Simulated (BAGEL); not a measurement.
# BHBr (SMILES [BH]Br): UHF/3-21G (density fitting with qzvpp-jkfit)

Aim: the vertical ionisation energy of BHBr at UHF/3-21G (density fitting with qzvpp-jkfit), from 2 runs. 

The results are computed with BAGEL 1.2.2.

24 further runs of the same task are left out: 24 set aside as unsound or not needed.

**1. The structure to begin with**

BHBr: 3 atoms, total charge 0, spin state doublet. As SMILES, `[BH]Br`. Geometry: relaxed at PBE0-D4/def2-TZVP.

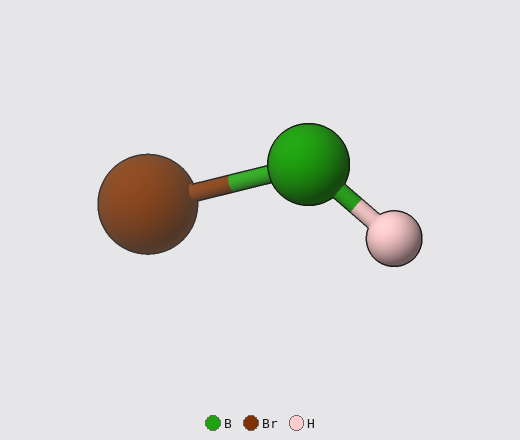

Viewed from a chosen angle; boron green, bromine brown, hydrogen pink.

**2. The energy at UHF/3-21G (density fitting with qzvpp-jkfit)**

Input file job.json:

```json
{ "bagel": [

{
  "title": "molecule",
  "basis": "3-21g",
  "df_basis": "qzvpp-jkfit",
  "angstrom": "true",
  "geometry": [
    { "atom": "B", "xyz": [      -0.094500,      -0.523000,      -0.115700 ] },
    { "atom": "Br", "xyz": [       1.181000,       0.563200,       0.709800 ] },
    { "atom": "H", "xyz": [      -1.097400,      -0.105000,      -0.607300 ] }
  ]
},

{
  "title": "uhf",
  "nopen": 1
},

{
  "title": "print",
  "file": "orbitals.molden",
  "orbitals": "true"
}

]}
```

Launch:

```console
$ BAGEL_NUM_THREADS=1 BAGEL job.json > job.out
```

The log of the run:

```text
* using 1 threads per process

  ===============================================================
  ===============================================================

  *** Geometry ***

  { "atom" : "B", "xyz" : [     -0.178579,     -0.988327,     -0.218641 ] },
  { "atom" : "Br", "xyz" : [      2.231767,      1.064294,      1.341328 ] },
  { "atom" : "H", "xyz" : [     -2.073785,     -0.198421,     -1.147631 ] },

  Number of auxiliary basis functions:      359

  Since a DF basis is specified, we compute 2- and 3-index integrals:
    o Being stored without compression. Storage requirement is 0.003 GB

  Number of basis functions:       33
  Number of electrons      :       41

    * METHOD: MOLECULE                             0.11

  *** Open-shell HF ***

  === Nuclear Repulsion ===
    58.6237283535

      * DIIS with orbital gradients will be used.

  === UHF iteration (3-21g) ===
      0      -2585.07349236          0.02315570           0.03
      1      -2585.10713688          0.00919301           0.03
      2      -2585.11290696          0.00371681           0.03
      3      -2585.11415824          0.00175356           0.03
      4      -2585.11470757          0.00027697           0.03
      5      -2585.11476970          0.00006954           0.03
      6      -2585.11477871          0.00001981           0.03
      7      -2585.11478049          0.00000765           0.03
      8      -2585.11478084          0.00000258           0.03
      9      -2585.11478088          0.00000095           0.03
     10      -2585.11478088          0.00000033           0.03
     11      -2585.11478088          0.00000016           0.03
     12      -2585.11478088          0.00000004           0.03
     13      -2585.11478088          0.00000001           0.03
     14      -2585.11478088          0.00000000           0.03
    * SCF iteration converged.

    * S^2 (UHF) is 0.7539

    * Permanent dipole moment:
           (    0.279158,     0.037896,     0.155932) a.u.

    * METHOD: UHF                                  0.56

    * METHOD: PRINT                                0.00

  ===============================================================
```

It took 0.96 s on 1 thread of Intel Xeon Platinum 8259CL at 2.50GHz (Skylake/Cascade Lake), shared host.

**3. The singlet cation**

Input file job.json:

```json
{ "bagel" : [

{
  "title" : "molecule",
  "basis" : "3-21g",
  "df_basis" : "qzvpp-jkfit",
  "angstrom" : "true",
  "geometry" : [
    { "atom" : "B", "xyz" : [      -0.094500,      -0.523000,      -0.115700 ] },
    { "atom" : "Br", "xyz" : [       1.181000,       0.563200,       0.709800 ] },
    { "atom" : "H", "xyz" : [      -1.097400,      -0.105000,      -0.607300 ] }
  ]
},

{ "title" : "hf", "charge" : 1 },

{ "title" : "print", "file" : "orbitals.molden", "orbitals" : "true" }

]}
```

Launch:

```console
$ BAGEL_NUM_THREADS=1 BAGEL job.json > job.out
```

The log of the run:

```text
* using 1 threads per process

  ===============================================================
  ===============================================================

  *** Geometry ***

  { "atom" : "B", "xyz" : [     -0.178579,     -0.988327,     -0.218641 ] },
  { "atom" : "Br", "xyz" : [      2.231767,      1.064294,      1.341328 ] },
  { "atom" : "H", "xyz" : [     -2.073785,     -0.198421,     -1.147631 ] },

  Number of auxiliary basis functions:      359

  Since a DF basis is specified, we compute 2- and 3-index integrals:
    o Being stored without compression. Storage requirement is 0.003 GB

  Number of basis functions:       33
  Number of electrons      :       41

    * METHOD: MOLECULE                             0.11

  *** RHF ***

  === Nuclear Repulsion ===
    58.6237283535

      * DIIS with orbital gradients will be used.

  === RHF iteration (3-21g) ===
      0      -2584.71194975          0.02049648           0.01
      1      -2584.77141791          0.01383385           0.01
      2      -2584.79662281          0.00214941           0.01
      3      -2584.79769411          0.00051396           0.01
      4      -2584.79777924          0.00018368           0.01
      5      -2584.79779280          0.00005740           0.01
      6      -2584.79779414          0.00000998           0.01
      7      -2584.79779416          0.00000175           0.01
      8      -2584.79779417          0.00000062           0.01
      9      -2584.79779417          0.00000020           0.01
     10      -2584.79779417          0.00000005           0.01
     11      -2584.79779417          0.00000002           0.01
     12      -2584.79779417          0.00000001           0.01
    * SCF iteration converged.

    * Permanent dipole moment:
           (    1.462093,     1.325213,     0.956180) a.u.

    * METHOD: HF                                   0.30

    * METHOD: PRINT                                0.00

  ===============================================================
```

It took 0.66 s on 1 thread of Intel Xeon Platinum 8259CL at 2.50GHz (Skylake/Cascade Lake), shared host.

**4. Outcome**

At UHF/3-21G (density fitting with qzvpp-jkfit):

| quantity | value |
| --- | --- |
| doublet BHBr: total energy | -2585.11478 Eh |
| doublet BHBr: dipole moment | 0.82 D |
| doublet BHBr: ⟨S²⟩ | 0.754 |
| singlet cation: total energy | -2584.79779 Eh |
| singlet cation: HOMO energy | -19.09 eV |
| singlet cation: LUMO energy | -7.58 eV |
| singlet cation: HOMO–LUMO gap | 11.51 eV |
| vertical ionisation energy (to the singlet cation) | 8.626 eV |

The vertical ionisation energy comes to 8.63 eV (199 kcal/mol). Only the singlet of the ionised species was computed; a triplet could lie lower.
